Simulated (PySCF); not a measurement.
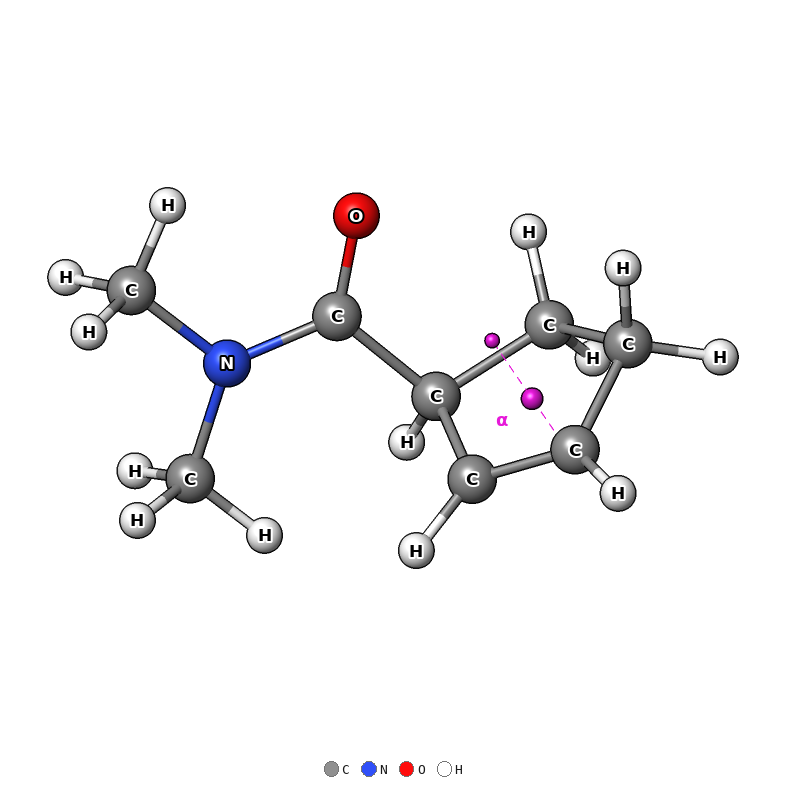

The small points mark where nucleus-independent chemical shifts (NICS) were computed: at the centre of each lettered ring and 1 Å above and below it. Computed geometry: GFN2-xTB optimisation. No frequency run is at hand to confirm it as a minimum. Method: GIAO PBE0/pcSseg-1 NMR shielding, non-relativistic, gas phase (PySCF 2.14.0).

Give NICS(0), NICS(1) and the out-of-plane component NICS(1)zz for each ring (means of the two sides).

| ring | members | NICS(0) | NICS(1) | NICS(1)zz |
| --- | --- | --- | --- | --- |
| α | C5 | −2.8 | −3.1 | −3.1 |

Values in ppm.

Question: What do the values say about the ring currents?

Answer: Ring α: weak, as in a non-aromatic ring. NICS is one index among several.

The PBE0/pcSseg-1 NMR shielding run behind this (23 atoms in its input) took 50 s of wall time on one thread of Arm Neoverse V1, with a peak memory of 1.1 GiB. The host was shared, so the time is rough.
